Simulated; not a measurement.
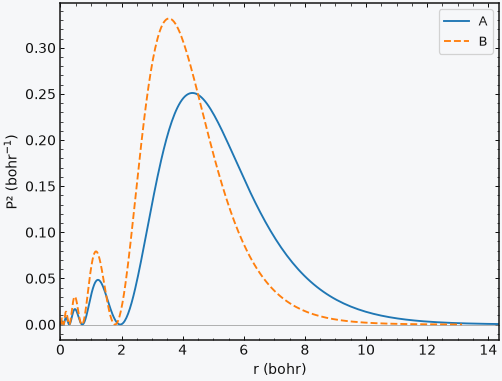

Atomic samarium (Sm) was computed in two configurations: [Xe] 4f3 6s2 6p3; [Xe] 4f5 6s2 6p1. Theory: scalar-relativistic Kohn-Sham, PBE, spin-unpolarised, spherical densities, finite nucleus (computed with the in-house radial solver).

The plot shows P² of the 6p orbital in both runs (large components where relativistic).

### Which curve belongs to which run?

A is [Xe] 4f5 6s2 6p1 (⟨r⟩ = 5.12 bohr, eigenvalue −2.19 eV); B is [Xe] 4f3 6s2 6p3 (⟨r⟩ = 4.09 bohr, eigenvalue −3.90 eV). The orbital is smaller where the other electrons screen the nucleus less.

Of two timed runs behind this, the shorter needed 0.15 s of wall time and the longer 0.16 s, on one thread (processor not recorded).
